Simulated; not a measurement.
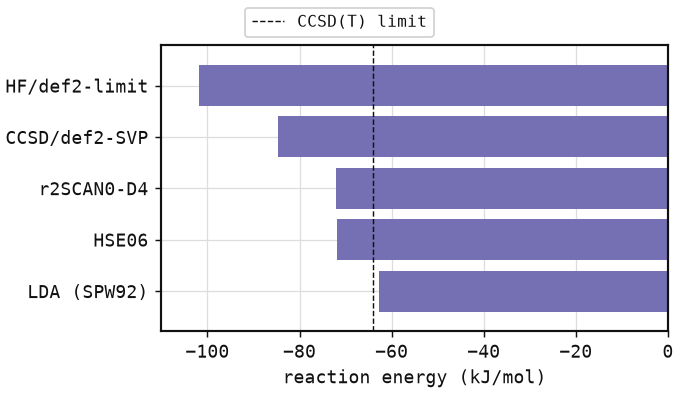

Electronic reaction energy of CH₃F₂In (F[CH](F)[InH2]) + H₂ ([H][H]) → InH₃ ([InH3]) + CH₂F₂ (FCF) (SMILES in brackets) at several levels (functionals in def2-TZVPP unless a basis is named), isolated molecules at PBE0-D4 triple-zeta geometries, minima by their frequencies, no zero-point or thermal terms. The line is frozen-core CCSD(T) at the basis limit (MP2 extrapolated from triple and quadruple zeta, plus CCSD(T) less MP2 in a smaller set). No dispersion term is added to HSE06. The distance of CCSD/def2-SVP to the limit includes basis error. Core potentials past Kr. The limit lies 5.8 kJ/mol from CCSD(T)/def2-TZVPP, so the line itself is uncertain by a part of that.

What do zero-point energy and temperature add?

Answer. Zero-point change 17.6 kJ/mol; at 298.15 K and 1 bar the CCSD(T) limit plus thermal terms gives an enthalpy of reaction of −51.9 and a free energy of −51.9 kJ/mol (harmonic PBE0-D4 modes, ideal gas).

Give the values.

Answer.
| level | kJ/mol | less CCSD(T) limit |
| --- | --- | --- |
| HF/def2-limit | −101.9 | −37.9 |
| CCSD/def2-SVP | −84.8 | −20.8 |
| r2SCAN0-D4 | −72.0 | −8.0 |
| HSE06 | −71.8 | −7.8 |
| LDA (SPW92) | −62.8 | 1.2 |
| CCSD(T) limit | −64.0 | 0.0 |

Caveats: outer-core shells are correlated without core-valence functions, which makes the correlated values less sure; spin-orbit coupling is left out, and with In it can shift these values.
